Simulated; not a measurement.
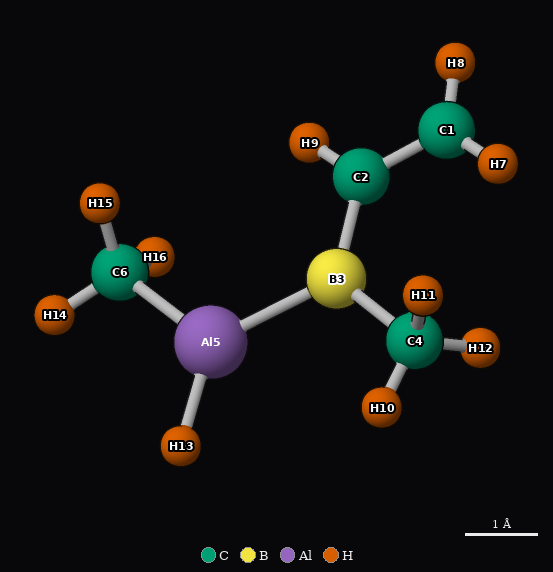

This is the input geometry for a relaxation of C4H10AlB. The picture is a ball-and-stick view, seen at a tilt.

The run prepares the start of a later molecular dynamics calculation, from a guessed geometry.

The calculation used an electronic-structure code, UKS PBE-D4/STO-3G.

Input
```yaml
crystal:
  periodic: [false, false, false]
  atoms:
    - { symbol: C, position_ang: [0.4253, -2.5844, 0.5971] }
    - { symbol: C, position_ang: [-0.1501, -1.3152, 0.5131] }
    - { symbol: B, position_ang: [0.4946, -0.1416, -0.3119] }
    - { symbol: C, position_ang: [1.9653, -0.3362, -1.1004] }
    - { symbol: Al, position_ang: [-0.3977, 1.7015, -0.336] }
    - { symbol: C, position_ang: [-2.1033, 1.9841, 0.6764] }
    - { symbol: H, position_ang: [1.3301, -2.7945, 0.0856] }
    - { symbol: H, position_ang: [-0.0911, -3.2914, 1.1529] }
    - { symbol: H, position_ang: [-1.0717, -1.0903, 1.0786] }
    - { symbol: H, position_ang: [2.193, 0.5984, -1.5738] }
    - { symbol: H, position_ang: [1.7465, -1.1348, -1.8448] }
    - { symbol: H, position_ang: [2.7116, -0.6426, -0.375] }
    - { symbol: H, position_ang: [0.2009, 2.9476, -1.1449] }
    - { symbol: H, position_ang: [-2.475, 3.0265, 0.5708] }
    - { symbol: H, position_ang: [-2.8723, 1.258, 0.2842] }
    - { symbol: H, position_ang: [-1.929, 1.792, 1.7723] }
magnetization:
  spin_polarized: true
basis:
  gaussian: { orbitals: STO-3G }
hamiltonian:
  xc: pbe
  dispersion: d4
relax:
  f_tol: 0.02
  max_steps: 40
```

Command:
```bash
dft run input.yaml --threads 1 --pin off --max-ram 2048MiB --backend cpu --events-out ev --progress --plain --runs-dir out
```

### Where does the relaxation end?

H13 moves most after the best rigid fit: 2.87 Å. Largest moves by element: H 2.87 Å, Al 1.00 Å, C 0.67 Å, B 0.26 Å. Some distances before and after: B3–C4 1.680 → 1.588 Å, Al5–H13 1.602 → 1.519 Å, Al5–C6 2.003 → 1.930 Å, C1–H8 1.037 → 1.106 Å. Among the angles between lasting bonds that change: B3–C4–H11 103.0° → 113.3°, H7–C1–H8 123.3° → 115.3°, H10–C4–H12 113.3° → 106.5°. Among other motions, groups turn about B3–Al5 by about 85°, B3–C4 by about 75°, Al5–C6 by about 50°. After 32 accepted moves (37 points after the start) the energy has fallen by 0.855 eV. The largest force component goes from 4.8 to 0.019 eV/Å. The line search rejected the trial steps at points 2, 28, 33, 34, 36 of the run, counted from 0.

History of the run:

| step | E − E(0), eV | largest force component, eV/Å | note |
| --- | --- | --- | --- |
| 0 | 0.0000 | 4.8045 |  |
| 1 | -0.5621 | 1.1227 |  |
| 2 | -0.4867 | 1.3240 | rejected |
| 3 | -0.6544 | 0.0749 |  |
| 4 | -0.6558 | 0.1960 |  |
| 5 | -0.6628 | 0.0517 |  |
| 6 | -0.6643 | 0.3830 |  |
| 7 | -0.6745 | 0.1935 |  |
| 8 | -0.6895 | 0.0870 |  |
| 9 | -0.7031 | 0.1432 |  |
| 10 | -0.7154 | 0.1725 |  |
| 11 | -0.7252 | 0.3627 |  |
| 13 | -0.7667 | 0.2472 |  |
| 14 | -0.7797 | 0.3106 |  |
| 16 | -0.8049 | 0.3206 |  |
| 17 | -0.8202 | 0.3225 |  |
| 19 | -0.8335 | 0.2624 |  |
| 20 | -0.8377 | 0.1915 |  |
| 21 | -0.8417 | 0.0521 |  |
| 23 | -0.8440 | 0.0325 |  |
| 24 | -0.8442 | 0.1612 |  |
| 26 | -0.8459 | 0.0616 |  |
| 27 | -0.8472 | 0.0325 |  |
| 28 | -0.8305 | 0.7502 | rejected |
| 30 | -0.8495 | 0.2109 |  |
| 31 | -0.8513 | 0.0718 |  |
| 33 | -0.8395 | 0.5444 | rejected |
| 34 | -0.8473 | 0.2562 | rejected |
| 36 | -0.8539 | 0.1793 | rejected |
| 37 | -0.8548 | 0.0194 |  |

Final geometry:

```xyz
16

C     0.5160   -2.8042    0.2532
C    -0.0952   -1.6156    0.5068
B     0.3166   -0.2887   -0.1917
C     1.8520   -0.0353   -0.5077
Al   -1.1036    1.0817   -0.6845
C    -1.6502    2.4470    0.5651
H     1.4165   -2.8699   -0.3833
H     0.1246   -3.7716    0.6189
H    -1.0130   -1.6685    1.1280
H     2.2334    0.7247    0.2091
H     2.0277    0.3931   -1.5142
H     2.4982   -0.9262   -0.3945
H    -1.7921    1.0871   -2.0385
H    -1.6433    3.4496    0.1023
H    -2.6875    2.2725    0.9048
H    -1.0231    2.5014    1.4704
```

After the run, drawn alike:

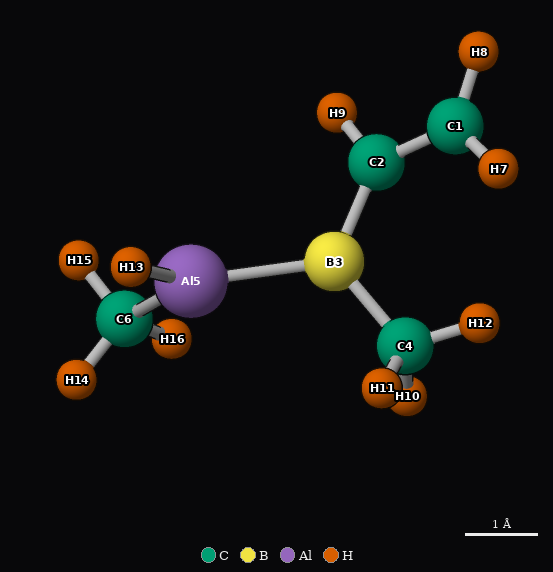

Limits of the set-up: STO-3G is a minimal basis, so the numbers are rough.

Timing: the PBE-D4/STO-3G relaxation behind this (16 atoms in its input) needed 3.2 min of wall time on one thread of Arm Neoverse V1. The host was shared with other jobs. The program was a development build.
